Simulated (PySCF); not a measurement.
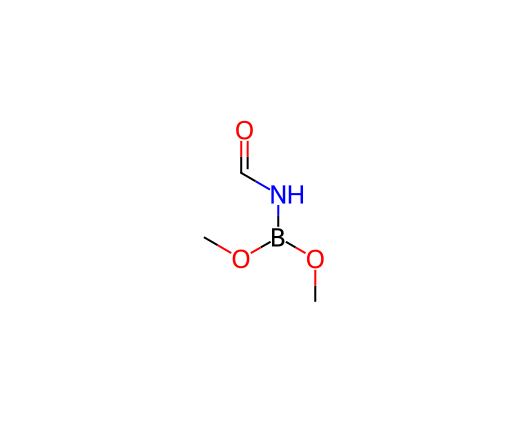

A structural formula.

Write the SMILES.

COB(NC=O)OC

Give the formula, hydrogens included.

C3H8BNO3.

An optimisation with GFN2-xTB gave a structure of which point group?

C1. Other conformers may differ.

More results for the same structure follow; atom numbers are the same in all pictures, views and colours differ. The geometry was computed by an optimisation with GFN2-xTB. No frequency run is at hand to confirm it as a minimum.

**Bond orders**

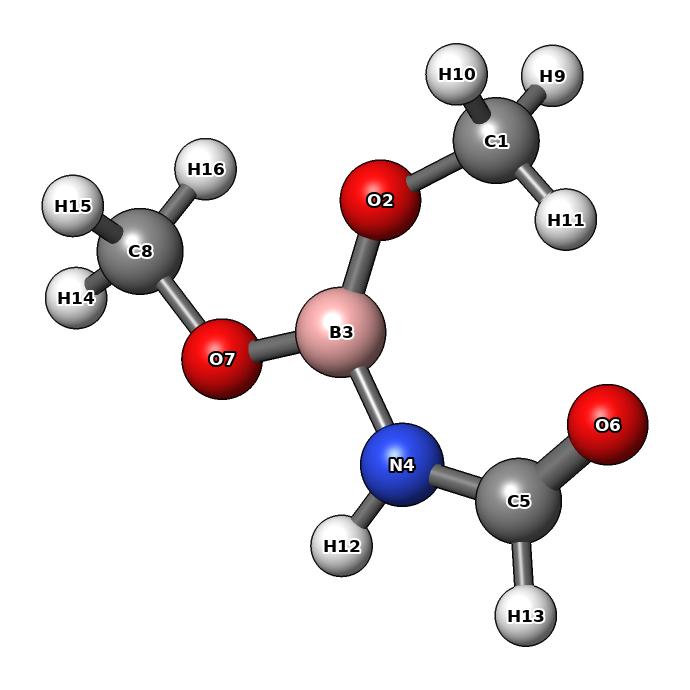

The thickness of each stick grows with its Mayer bond order. No frequency run is at hand to confirm it as a minimum. Computed with PBE0/pcSseg-1 (PySCF 2.14.0).

List the Mayer bond orders of C1–O2, O2–B3, B3–N4, B3–O7, N4–C5, C5–O6, O7–C8 (bonds between heavy atoms, one of each equivalent set).

| bond | Mayer order | length (Å) |
| --- | --- | --- |
| C1–O2 | 0.85 | 1.414 |
| O2–B3 | 1.21 | 1.332 |
| B3–N4 | 0.95 | 1.474 |
| B3–O7 | 1.15 | 1.364 |
| N4–C5 | 1.18 | 1.353 |
| C5–O6 | 1.89 | 1.205 |
| O7–C8 | 0.89 | 1.412 |

**Quadrupole coupling**

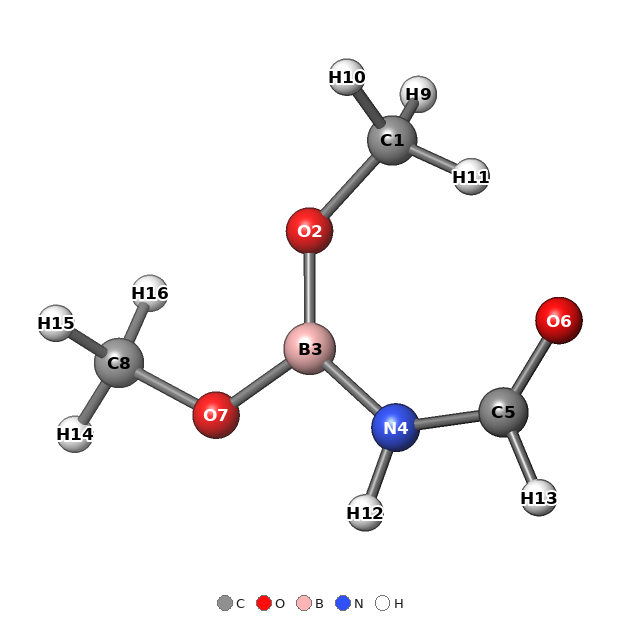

No frequency run is at hand to confirm it as a minimum. Electric field gradients from the ground-state density, PBE0/pcSseg-1 (PySCF 2.14.0), non-relativistic apart from any core potentials.

Give the largest field-gradient component, the quadrupole coupling constant and the asymmetry for 17O at O2 (Q = −25.6 mb), 11B at B3 (Q = 40.59 mb), 14N at N4 (Q = 20.44 mb), 17O at O6 (Q = −25.6 mb), 17O at O7 (Q = −25.6 mb), 2H at H9 (Q = 2.86 mb), 2H at H10 (Q = 2.86 mb).

```csv
atom,V_zz (a.u.),e²qQ/h (MHz),η
O2,1.619,−9.74,0.01
B3,0.264,2.52,0.10
N4,−0.613,−2.94,0.50
O6,−1.652,9.93,0.11
O7,1.647,−9.91,0.17
H9,0.299,0.201,0.09
H10,0.299,0.201,0.09
```

**Electronic properties**

No frequency run is at hand to confirm it as a minimum. Method: PBE0/pcSseg-1, gas phase (PySCF 2.14.0).

Give the LUMO energy (Kohn–Sham orbital) at this level.

0.07 eV.

Give the HOMO energy (Kohn–Sham orbital) at this level.

−7.61 eV.

Give the dipole moment at this level.

2.18 D.

The geometry is semi-empirical. Around B such bond lengths and angles can be off by a tenth of an ångström or more and by several degrees, and values that hang on the shape move with them.

The PBE0/pcSseg-1 NMR shielding run behind this (16 atoms in its input) took 21 s on one thread (processor not recorded).
